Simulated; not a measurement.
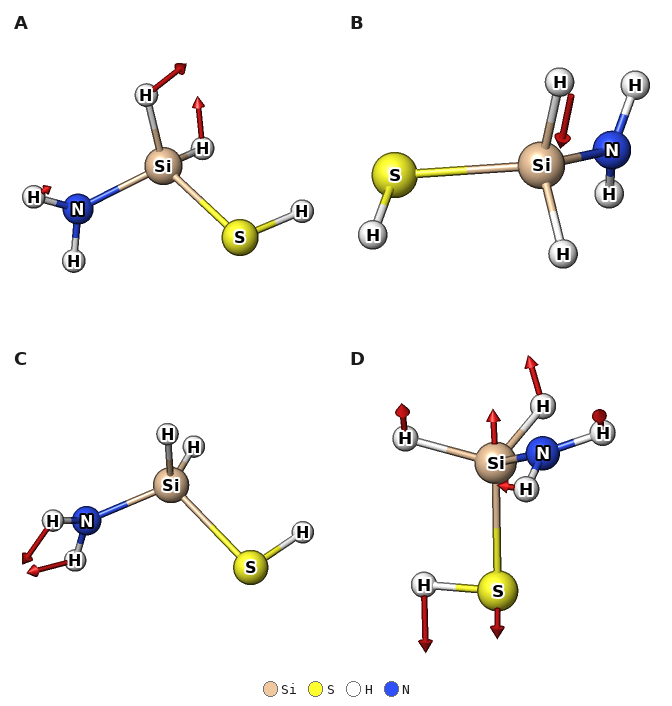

4 normal modes of one molecule or complex, as arrows. Harmonic vibrations computed with RKS PBE0-D4/def2-TZVP at a stationary point of the same level.

Match the panels to the wavenumbers 500 cm⁻¹, 956 cm⁻¹, 1580 cm⁻¹, 2231 cm⁻¹.

A: 956 cm⁻¹, H–Si–H bending
B: 2231 cm⁻¹, Si–H stretching
C: 1580 cm⁻¹, angle bending
D: 500 cm⁻¹, S–Si stretching

Timing: the PBE0-D4/def2-TZVP vibrational analysis behind this (8 atoms in its input) took 62 s on 4 threads of Arm Neoverse N1. The host was shared, and the program was a development build.
